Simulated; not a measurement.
**Run report: CH7Ga, molecular dynamics (part 1 of 4)**

System: CH7Ga.
Method: RKS PBE/def2-SVP.

It belongs to a series of runs on one base structure; here: dynamics from the highest image of the converged band. Figures and captions count atoms from 1; the log counts them from 0 in places.

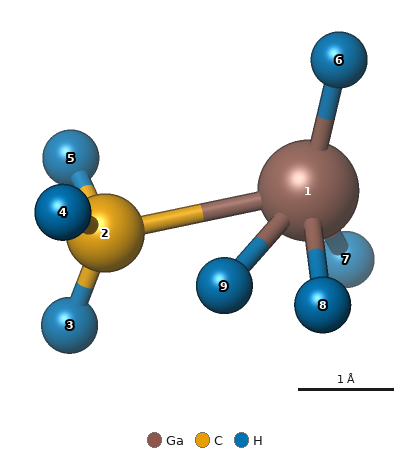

**Figure 1.** The structure as given in the input (ball-and-stick view, seen at a tilt; atoms are numbered from 1 in the order of the input). Sticks mark near contacts. Bond lengths as drawn: C–Ga 2.22 Å, C–H 1.11 Å and Ga–H 1.56 to 1.77 Å.

Input
```yaml
crystal:
  periodic: [false, false, false]
  atoms:
    - { symbol: Ga, position_ang: [-0.045837, -0.270133, 0.034019] }
    - { symbol: C, position_ang: [-0.019965, -0.048366, 2.239662] }
    - { symbol: H, position_ang: [-0.98767, -0.185719, 2.760212] }
    - { symbol: H, position_ang: [0.796833, -0.505394, 2.833565] }
    - { symbol: H, position_ang: [0.187601, 1.040906, 2.199339] }
    - { symbol: H, position_ang: [1.41685, -0.098519, -0.479896] }
    - { symbol: H, position_ang: [-1.460708, 0.16194, -0.458856] }
    - { symbol: H, position_ang: [-0.192916, -1.961032, 0.522816] }
    - { symbol: H, position_ang: [-0.12449, -1.292783, 1.373638] }
basis:
  gaussian: { orbitals: def2-SVP }
hamiltonian:
  xc: pbe
md:
  timestep: 0.5
  n_steps: 200
  ensemble: nve
  temperature: 100.0
  initial_velocities: maxwell_boltzmann
  seed: 7087
```

Run on 1 thread of Arm Neoverse V1, 24 GiB of memory available, shared host.

Run as:
```bash
dft run input.yaml --threads 1 --pin off --max-ram 2048MiB --backend cpu --events-out ev --progress --plain --runs-dir out
```

What the program printed
```
Engine: dft, aarch64-unknown-linux-gnu
Functional definition: PBE
  parameter kappa = 0.804
  parameter beta = 0.06672455060314922
  exchange = pbe_x(kappa = kappa, mu = beta*pi^2/3)
  correlation = pbe_c(beta = beta)
919 factors; their error is unknown
mean field evaluation 1: about -53501.4944 eV, gradient 6.0e1 eV
mean field evaluation 2: about -53485.6592 eV, gradient 9.2e1 eV
mean field evaluation 4: about -53509.2719 eV, gradient 4.7e0 eV
mean field evaluation 8: about -53509.3331 eV, gradient 1.7e-1 eV
mean field evaluation 16: about -53509.2998 eV, gradient 1.0e-4 eV
mean field -53509.29980295 eV, -1966.4304978523 hartree, gradient 2.0e-5 eV, S^2 0.000000; 0 other end points of the search recorded, 0 dependent functions left out
the calculation of the forces begins
reference -53509.29984182 eV, -1966.4304992809 hartree; 22, 22 occupied and 59, 59 virtual orbitals, 919 factors
md step     0: t =     0.00 fs  T =   100.0 K  F+E_penalty+E_count = -53509.29980295 eV  E_kin = 0.090482 eV  conserved = -53509.20932095 eV  (26 SCF iters)
these checks for a lower state are left out or cut short: starts, cluster_reference, orbital_swaps, neighbouring_geometries, increment
919 factors; their error is unknown
mean field -53509.29731847 eV, -1966.4304065494 hartree, gradient 9.2e-6 eV, S^2 0.000000; 0 other end points of the search recorded, 0 dependent functions left out
the calculation of the forces begins
reference -53509.29735735 eV, -1966.4304079781 hartree; 22, 22 occupied and 59, 59 virtual orbitals, 919 factors
md step     1: t =     0.50 fs  T =    97.3 K  F+E_penalty+E_count = -53509.29731847 eV  E_kin = 0.088042 eV  conserved = -53509.20927622 eV  (29 SCF iters)
[... from here on the SCF iterations and repeated set-up lines of each step are left out, up to the last step ...]
md step     2: t =     1.00 fs  T =    89.7 K  F+E_penalty+E_count = -53509.29036102 eV  E_kin = 0.081172 eV  conserved = -53509.20918883 eV  (29 SCF iters)
md step     3: t =     1.50 fs  T =    78.7 K  F+E_penalty+E_count = -53509.28024670 eV  E_kin = 0.071168 eV  conserved = -53509.20907889 eV  (29 SCF iters)
md step     4: t =     2.00 fs  T =    66.0 K  F+E_penalty+E_count = -53509.26866539 eV  E_kin = 0.059695 eV  conserved = -53509.20897015 eV  (29 SCF iters)
md step     5: t =     2.50 fs  T =    53.5 K  F+E_penalty+E_count = -53509.25732341 eV  E_kin = 0.048444 eV  conserved = -53509.20887954 eV  (29 SCF iters)
md step     6: t =     3.00 fs  T =    42.9 K  F+E_penalty+E_count = -53509.24764028 eV  E_kin = 0.038819 eV  conserved = -53509.20882087 eV  (29 SCF iters)
md step     7: t =     3.50 fs  T =    35.1 K  F+E_penalty+E_count = -53509.24054270 eV  E_kin = 0.031745 eV  conserved = -53509.20879757 eV  (21 SCF iters)
md step     8: t =     4.00 fs  T =    30.5 K  F+E_penalty+E_count = -53509.23640958 eV  E_kin = 0.027606 eV  conserved = -53509.20880369 eV  (21 SCF iters)
md step     9: t =     4.50 fs  T =    29.1 K  F+E_penalty+E_count = -53509.23515366 eV  E_kin = 0.026325 eV  conserved = -53509.20882862 eV  (21 SCF iters)
md step    10: t =     5.00 fs  T =    30.4 K  F+E_penalty+E_count = -53509.23638783 eV  E_kin = 0.027527 eV  conserved = -53509.20886036 eV  (22 SCF iters)
md step    11: t =     5.50 fs  T =    34.0 K  F+E_penalty+E_count = -53509.23961213 eV  E_kin = 0.030722 eV  conserved = -53509.20888977 eV  (21 SCF iters)
md step    12: t =     6.00 fs  T =    39.2 K  F+E_penalty+E_count = -53509.24435687 eV  E_kin = 0.035444 eV  conserved = -53509.20891330 eV  (29 SCF iters)
md step    13: t =     6.50 fs  T =    45.7 K  F+E_penalty+E_count = -53509.25024172 eV  E_kin = 0.041308 eV  conserved = -53509.20893366 eV  (29 SCF iters)
md step    14: t =     7.00 fs  T =    53.0 K  F+E_penalty+E_count = -53509.25694220 eV  E_kin = 0.047985 eV  conserved = -53509.20895707 eV  (29 SCF iters)
md step    15: t =     7.50 fs  T =    60.9 K  F+E_penalty+E_count = -53509.26409165 eV  E_kin = 0.055102 eV  conserved = -53509.20898974 eV  (29 SCF iters)
md step    16: t =     8.00 fs  T =    68.7 K  F+E_penalty+E_count = -53509.27117634 eV  E_kin = 0.062138 eV  conserved = -53509.20903791 eV  (29 SCF iters)
md step    17: t =     8.50 fs  T =    75.6 K  F+E_penalty+E_count = -53509.27747218 eV  E_kin = 0.068375 eV  conserved = -53509.20909725 eV  (29 SCF iters)
md step    18: t =     9.00 fs  T =    80.6 K  F+E_penalty+E_count = -53509.28210019 eV  E_kin = 0.072944 eV  conserved = -53509.20915627 eV  (29 SCF iters)
md step    19: t =     9.50 fs  T =    82.9 K  F+E_penalty+E_count = -53509.28420331 eV  E_kin = 0.075006 eV  conserved = -53509.20919751 eV  (27 SCF iters)
md step    20: t =    10.00 fs  T =    81.8 K  F+E_penalty+E_count = -53509.28321794 eV  E_kin = 0.074016 eV  conserved = -53509.20920191 eV  (29 SCF iters)
md step    21: t =    10.50 fs  T =    77.4 K  F+E_penalty+E_count = -53509.27916300 eV  E_kin = 0.070007 eV  conserved = -53509.20915611 eV  (29 SCF iters)
md step    22: t =    11.00 fs  T =    70.5 K  F+E_penalty+E_count = -53509.27283986 eV  E_kin = 0.063782 eV  conserved = -53509.20905776 eV  (29 SCF iters)
md step    23: t =    11.50 fs  T =    62.9 K  F+E_penalty+E_count = -53509.26585435 eV  E_kin = 0.056934 eV  conserved = -53509.20892011 eV  (29 SCF iters)
md step    24: t =    12.00 fs  T =    57.1 K  F+E_penalty+E_count = -53509.26040977 eV  E_kin = 0.051641 eV  conserved = -53509.20876911 eV  (29 SCF iters)
md step    25: t =    12.50 fs  T =    55.6 K  F+E_penalty+E_count = -53509.25890212 eV  E_kin = 0.050265 eV  conserved = -53509.20863715 eV  (28 SCF iters)
md step    26: t =    13.00 fs  T =    60.6 K  F+E_penalty+E_count = -53509.26341936 eV  E_kin = 0.054866 eV  conserved = -53509.20855310 eV  (28 SCF iters)
md step    27: t =    13.50 fs  T =    73.8 K  F+E_penalty+E_count = -53509.27529688 eV  E_kin = 0.066764 eV  conserved = -53509.20853244 eV  (28 SCF iters)
md step    28: t =    14.00 fs  T =    95.4 K  F+E_penalty+E_count = -53509.29487761 eV  E_kin = 0.086305 eV  conserved = -53509.20857248 eV  (29 SCF iters)
md step    29: t =    14.50 fs  T =   124.8 K  F+E_penalty+E_count = -53509.32155712 eV  E_kin = 0.112904 eV  conserved = -53509.20865274 eV  (29 SCF iters)
md step    30: t =    15.00 fs  T =   160.6 K  F+E_penalty+E_count = -53509.35409900 eV  E_kin = 0.145355 eV  conserved = -53509.20874383 eV  (29 SCF iters)
md step    31: t =    15.50 fs  T =   201.5 K  F+E_penalty+E_count = -53509.39110030 eV  E_kin = 0.182283 eV  conserved = -53509.20881740 eV  (29 SCF iters)
md step    32: t =    16.00 fs  T =   246.0 K  F+E_penalty+E_count = -53509.43144102 eV  E_kin = 0.222582 eV  conserved = -53509.20885916 eV  (29 SCF iters)
md step    33: t =    16.50 fs  T =   293.6 K  F+E_penalty+E_count = -53509.47453692 eV  E_kin = 0.265659 eV  conserved = -53509.20887750 eV  (29 SCF iters)
md step    34: t =    17.00 fs  T =   344.1 K  F+E_penalty+E_count = -53509.52025908 eV  E_kin = 0.311351 eV  conserved = -53509.20890812 eV  (28 SCF iters)
md step    35: t =    17.50 fs  T =   397.2 K  F+E_penalty+E_count = -53509.56844595 eV  E_kin = 0.359432 eV  conserved = -53509.20901391 eV  (28 SCF iters)
md step    36: t =    18.00 fs  T =   451.7 K  F+E_penalty+E_count = -53509.61802554 eV  E_kin = 0.408751 eV  conserved = -53509.20927449 eV  (27 SCF iters)
md step    37: t =    18.50 fs  T =   504.2 K  F+E_penalty+E_count = -53509.66593465 eV  E_kin = 0.456182 eV  conserved = -53509.20975242 eV  (28 SCF iters)
md step    38: t =    19.00 fs  T =   548.1 K  F+E_penalty+E_count = -53509.70634519 eV  E_kin = 0.495913 eV  conserved = -53509.21043225 eV  (25 SCF iters)
md step    39: t =    19.50 fs  T =   574.7 K  F+E_penalty+E_count = -53509.73113283 eV  E_kin = 0.520006 eV  conserved = -53509.21112663 eV  (26 SCF iters)
md step    40: t =    20.00 fs  T =   576.3 K  F+E_penalty+E_count = -53509.73284179 eV  E_kin = 0.521412 eV  conserved = -53509.21142958 eV  (26 SCF iters)
md step    41: t =    20.50 fs  T =   552.3 K  F+E_penalty+E_count = -53509.71063189 eV  E_kin = 0.499774 eV  conserved = -53509.21085820 eV  (26 SCF iters)
md step    42: t =    21.00 fs  T =   516.6 K  F+E_penalty+E_count = -53509.67674470 eV  E_kin = 0.467428 eV  conserved = -53509.20931629 eV  (26 SCF iters)
md step    43: t =    21.50 fs  T =   496.5 K  F+E_penalty+E_count = -53509.65679712 eV  E_kin = 0.449231 eV  conserved = -53509.20756566 eV  (27 SCF iters)
md step    44: t =    22.00 fs  T =   520.5 K  F+E_penalty+E_count = -53509.67788981 eV  E_kin = 0.470974 eV  conserved = -53509.20691604 eV  (27 SCF iters)
md step    45: t =    22.50 fs  T =   598.8 K  F+E_penalty+E_count = -53509.74980744 eV  E_kin = 0.541831 eV  conserved = -53509.20797689 eV  (26 SCF iters)
md step    46: t =    23.00 fs  T =   714.6 K  F+E_penalty+E_count = -53509.85653180 eV  E_kin = 0.646569 eV  conserved = -53509.20996280 eV  (28 SCF iters)
md step    47: t =    23.50 fs  T =   835.3 K  F+E_penalty+E_count = -53509.96738231 eV  E_kin = 0.755829 eV  conserved = -53509.21155288 eV  (28 SCF iters)
md step    48: t =    24.00 fs  T =   933.0 K  F+E_penalty+E_count = -53510.05624088 eV  E_kin = 0.844162 eV  conserved = -53509.21207867 eV  (28 SCF iters)
md step    49: t =    24.50 fs  T =   995.3 K  F+E_penalty+E_count = -53510.11226159 eV  E_kin = 0.900555 eV  conserved = -53509.21170610 eV  (28 SCF iters)
md step    50: t =    25.00 fs  T =  1025.1 K  F+E_penalty+E_count = -53510.13849773 eV  E_kin = 0.927567 eV  conserved = -53509.21093025 eV  (28 SCF iters)
md step    51: t =    25.50 fs  T =  1033.2 K  F+E_penalty+E_count = -53510.14502455 eV  E_kin = 0.934874 eV  conserved = -53509.21015076 eV  (28 SCF iters)
md step    52: t =    26.00 fs  T =  1031.5 K  F+E_penalty+E_count = -53510.14286019 eV  E_kin = 0.933303 eV  conserved = -53509.20955686 eV  (28 SCF iters)
md step    53: t =    26.50 fs  T =  1029.6 K  F+E_penalty+E_count = -53510.14082032 eV  E_kin = 0.931646 eV  conserved = -53509.20917482 eV  (28 SCF iters)
md step    54: t =    27.00 fs  T =  1034.3 K  F+E_penalty+E_count = -53510.14479278 eV  E_kin = 0.935835 eV  conserved = -53509.20895769 eV  (28 SCF iters)
md step    55: t =    27.50 fs  T =  1049.3 K  F+E_penalty+E_count = -53510.15822893 eV  E_kin = 0.949384 eV  conserved = -53509.20884530 eV  (27 SCF iters)
md step    56: t =    28.00 fs  T =  1076.6 K  F+E_penalty+E_count = -53510.18292768 eV  E_kin = 0.974129 eV  conserved = -53509.20879871 eV  (27 SCF iters)
md step    57: t =    28.50 fs  T =  1117.1 K  F+E_penalty+E_count = -53510.21957715 eV  E_kin = 1.010766 eV  conserved = -53509.20881086 eV  (26 SCF iters)
md step    58: t =    29.00 fs  T =  1170.3 K  F+E_penalty+E_count = -53510.26784928 eV  E_kin = 1.058943 eV  conserved = -53509.20890657 eV  (26 SCF iters)
md step    59: t =    29.50 fs  T =  1234.4 K  F+E_penalty+E_count = -53510.32604919 eV  E_kin = 1.116918 eV  conserved = -53509.20913158 eV  (27 SCF iters)
md step    60: t =    30.00 fs  T =  1305.2 K  F+E_penalty+E_count = -53510.39048456 eV  E_kin = 1.180953 eV  conserved = -53509.20953184 eV  (26 SCF iters)
md step    61: t =    30.50 fs  T =  1375.7 K  F+E_penalty+E_count = -53510.45486906 eV  E_kin = 1.244749 eV  conserved = -53509.21012004 eV  (27 SCF iters)
md step    62: t =    31.00 fs  T =  1436.1 K  F+E_penalty+E_count = -53510.51025344 eV  E_kin = 1.299417 eV  conserved = -53509.21083599 eV  (27 SCF iters)
md step    63: t =    31.50 fs  T =  1475.0 K  F+E_penalty+E_count = -53510.54612210 eV  E_kin = 1.334625 eV  conserved = -53509.21149722 eV  (25 SCF iters)
md step    64: t =    32.00 fs  T =  1482.6 K  F+E_penalty+E_count = -53510.55329886 eV  E_kin = 1.341509 eV  conserved = -53509.21178984 eV  (25 SCF iters)
md step    65: t =    32.50 fs  T =  1455.8 K  F+E_penalty+E_count = -53510.52863617 eV  E_kin = 1.317255 eV  conserved = -53509.21138114 eV  (26 SCF iters)
md step    66: t =    33.00 fs  T =  1403.0 K  F+E_penalty+E_count = -53510.47964777 eV  E_kin = 1.269448 eV  conserved = -53509.21020013 eV  (26 SCF iters)
md step    67: t =    33.50 fs  T =  1344.2 K  F+E_penalty+E_count = -53510.42496584 eV  E_kin = 1.216240 eV  conserved = -53509.20872595 eV  (26 SCF iters)
md step    68: t =    34.00 fs  T =  1303.1 K  F+E_penalty+E_count = -53510.38687926 eV  E_kin = 1.179033 eV  conserved = -53509.20784603 eV  (26 SCF iters)
md step    69: t =    34.50 fs  T =  1293.4 K  F+E_penalty+E_count = -53510.37844494 eV  E_kin = 1.170297 eV  conserved = -53509.20814760 eV  (25 SCF iters)
md step    70: t =    35.00 fs  T =  1310.5 K  F+E_penalty+E_count = -53510.39515429 eV  E_kin = 1.185806 eV  conserved = -53509.20934876 eV  (25 SCF iters)
md step    71: t =    35.50 fs  T =  1335.4 K  F+E_penalty+E_count = -53510.41887741 eV  E_kin = 1.208275 eV  conserved = -53509.21060235 eV  (25 SCF iters)
md step    72: t =    36.00 fs  T =  1346.9 K  F+E_penalty+E_count = -53510.43000532 eV  E_kin = 1.218743 eV  conserved = -53509.21126252 eV  (25 SCF iters)
md step    73: t =    36.50 fs  T =  1332.9 K  F+E_penalty+E_count = -53510.41726022 eV  E_kin = 1.206039 eV  conserved = -53509.21122154 eV  (25 SCF iters)
md step    74: t =    37.00 fs  T =  1292.2 K  F+E_penalty+E_count = -53510.37992899 eV  E_kin = 1.169208 eV  conserved = -53509.21072120 eV  (26 SCF iters)
md step    75: t =    37.50 fs  T =  1231.9 K  F+E_penalty+E_count = -53510.32469924 eV  E_kin = 1.114641 eV  conserved = -53509.21005808 eV  (26 SCF iters)
md step    76: t =    38.00 fs  T =  1162.5 K  F+E_penalty+E_count = -53510.26131930 eV  E_kin = 1.051892 eV  conserved = -53509.20942692 eV  (27 SCF iters)
md step    77: t =    38.50 fs  T =  1094.8 K  F+E_penalty+E_count = -53510.19949146 eV  E_kin = 0.990576 eV  conserved = -53509.20891586 eV  (27 SCF iters)
md step    78: t =    39.00 fs  T =  1037.5 K  F+E_penalty+E_count = -53510.14731074 eV  E_kin = 0.938761 eV  conserved = -53509.20854990 eV  (25 SCF iters)
md step    79: t =    39.50 fs  T =   997.3 K  F+E_penalty+E_count = -53510.11069549 eV  E_kin = 0.902362 eV  conserved = -53509.20833299 eV  (27 SCF iters)
md step    80: t =    40.00 fs  T =   978.0 K  F+E_penalty+E_count = -53510.09320032 eV  E_kin = 0.884927 eV  conserved = -53509.20827336 eV  (27 SCF iters)
md step    81: t =    40.50 fs  T =   980.8 K  F+E_penalty+E_count = -53510.09583017 eV  E_kin = 0.887438 eV  conserved = -53509.20839171 eV  (28 SCF iters)
md step    82: t =    41.00 fs  T =  1003.5 K  F+E_penalty+E_count = -53510.11672355 eV  E_kin = 0.908007 eV  conserved = -53509.20871683 eV  (26 SCF iters)
md step    83: t =    41.50 fs  T =  1040.6 K  F+E_penalty+E_count = -53510.15078459 eV  E_kin = 0.941519 eV  conserved = -53509.20926583 eV  (26 SCF iters)
md step    84: t =    42.00 fs  T =  1082.6 K  F+E_penalty+E_count = -53510.18957095 eV  E_kin = 0.979563 eV  conserved = -53509.21000788 eV  (27 SCF iters)
md step    85: t =    42.50 fs  T =  1117.6 K  F+E_penalty+E_count = -53510.22199899 eV  E_kin = 1.011188 eV  conserved = -53509.21081083 eV  (27 SCF iters)
md step    86: t =    43.00 fs  T =  1133.1 K  F+E_penalty+E_count = -53510.23662279 eV  E_kin = 1.025225 eV  conserved = -53509.21139808 eV  (26 SCF iters)
md step    87: t =    43.50 fs  T =  1121.3 K  F+E_penalty+E_count = -53510.22597887 eV  E_kin = 1.014587 eV  conserved = -53509.21139199 eV  (26 SCF iters)
md step    88: t =    44.00 fs  T =  1084.8 K  F+E_penalty+E_count = -53510.19208079 eV  E_kin = 0.981538 eV  conserved = -53509.21054303 eV  (26 SCF iters)
md step    89: t =    44.50 fs  T =  1039.3 K  F+E_penalty+E_count = -53510.14950158 eV  E_kin = 0.940402 eV  conserved = -53509.20909908 eV  (26 SCF iters)
md step    90: t =    45.00 fs  T =  1009.1 K  F+E_penalty+E_count = -53510.12097044 eV  E_kin = 0.913069 eV  conserved = -53509.20790136 eV  (25 SCF iters)
md step    91: t =    45.50 fs  T =  1013.4 K  F+E_penalty+E_count = -53510.12471696 eV  E_kin = 0.916911 eV  conserved = -53509.20780617 eV  (26 SCF iters)
md step    92: t =    46.00 fs  T =  1053.6 K  F+E_penalty+E_count = -53510.16215566 eV  E_kin = 0.953305 eV  conserved = -53509.20885044 eV  (26 SCF iters)
md step    93: t =    46.50 fs  T =  1113.1 K  F+E_penalty+E_count = -53510.21736174 eV  E_kin = 1.007137 eV  conserved = -53509.21022480 eV  (26 SCF iters)
md step    94: t =    47.00 fs  T =  1168.8 K  F+E_penalty+E_count = -53510.26868473 eV  E_kin = 1.057593 eV  conserved = -53509.21109177 eV  (27 SCF iters)
md step    95: t =    47.50 fs  T =  1204.8 K  F+E_penalty+E_count = -53510.30128471 eV  E_kin = 1.090091 eV  conserved = -53509.21119325 eV  (27 SCF iters)
md step    96: t =    48.00 fs  T =  1216.7 K  F+E_penalty+E_count = -53510.31166942 eV  E_kin = 1.100905 eV  conserved = -53509.21076480 eV  (27 SCF iters)
md step    97: t =    48.50 fs  T =  1209.8 K  F+E_penalty+E_count = -53510.30482891 eV  E_kin = 1.094670 eV  conserved = -53509.21015919 eV  (25 SCF iters)
md step    98: t =    49.00 fs  T =  1193.1 K  F+E_penalty+E_count = -53510.28914937 eV  E_kin = 1.079538 eV  conserved = -53509.20961095 eV  (27 SCF iters)
md step    99: t =    49.50 fs  T =  1175.4 K  F+E_penalty+E_count = -53510.27273089 eV  E_kin = 1.063525 eV  conserved = -53509.20920615 eV  (27 SCF iters)
md step   100: t =    50.00 fs  T =  1163.7 K  F+E_penalty+E_count = -53510.26183418 eV  E_kin = 1.052894 eV  conserved = -53509.20894031 eV  (27 SCF iters)
md step   101: t =    50.50 fs  T =  1162.6 K  F+E_penalty+E_count = -53510.26069778 eV  E_kin = 1.051908 eV  conserved = -53509.20878974 eV  (27 SCF iters)
md step   102: t =    51.00 fs  T =  1174.8 K  F+E_penalty+E_count = -53510.27176378 eV  E_kin = 1.063020 eV  conserved = -53509.20874427 eV  (27 SCF iters)
md step   103: t =    51.50 fs  T =  1201.3 K  F+E_penalty+E_count = -53510.29575570 eV  E_kin = 1.086937 eV  conserved = -53509.20881903 eV  (27 SCF iters)
md step   104: t =    52.00 fs  T =  1240.4 K  F+E_penalty+E_count = -53510.33142823 eV  E_kin = 1.122382 eV  conserved = -53509.20904671 eV  (27 SCF iters)
md step   105: t =    52.50 fs  T =  1288.3 K  F+E_penalty+E_count = -53510.37510266 eV  E_kin = 1.165645 eV  conserved = -53509.20945789 eV  (27 SCF iters)
```

Timing: the PBE/def2-SVP dynamics run behind this (9 atoms in its input) took 6.7 min of wall time on one thread of Arm Neoverse V1. The machine was shared with other jobs. The program was a development build.
